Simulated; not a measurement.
# States layer by layer in Y/Pt(111)

The density of states of Y/Pt(111), projected onto the atoms of each layer (PBE-D3(BJ), 6 × 6 k-points in the plane). Symbols along the top name the layers, the dashed line is the Fermi level. The brightest or darkest 1 % of values share one colour.

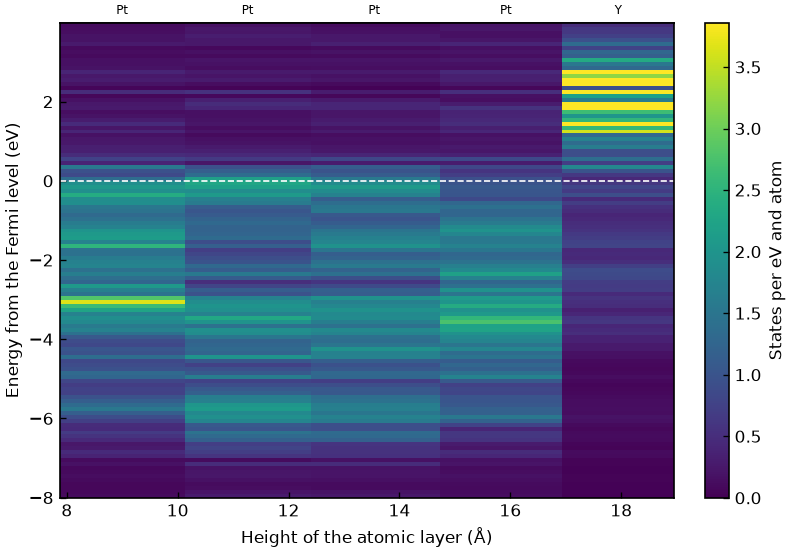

Within 1 eV of the Fermi level the Pt layers at 9.0 and 11.3 Å have the most states, 1.25 per eV and atom, and several layers, among them the Y one at 17.9 Å, the fewest, 0.84. There is one Y atom to 26.6 Å² of surface. Y sits on the upper face alone, in fcc hollows; whether it would rather sit elsewhere isn't told here. The lower face is bare. Spin–orbit coupling is left out.

Values given without a source come from calculations.

Measured cost: 5.6 min on 4 threads of Arm Neoverse V1, shared host (relaxation of atoms and DOS, PBE-D3(BJ), YPt16, 17 atoms, k-mesh 6×6×1, cutoff 420 eV).
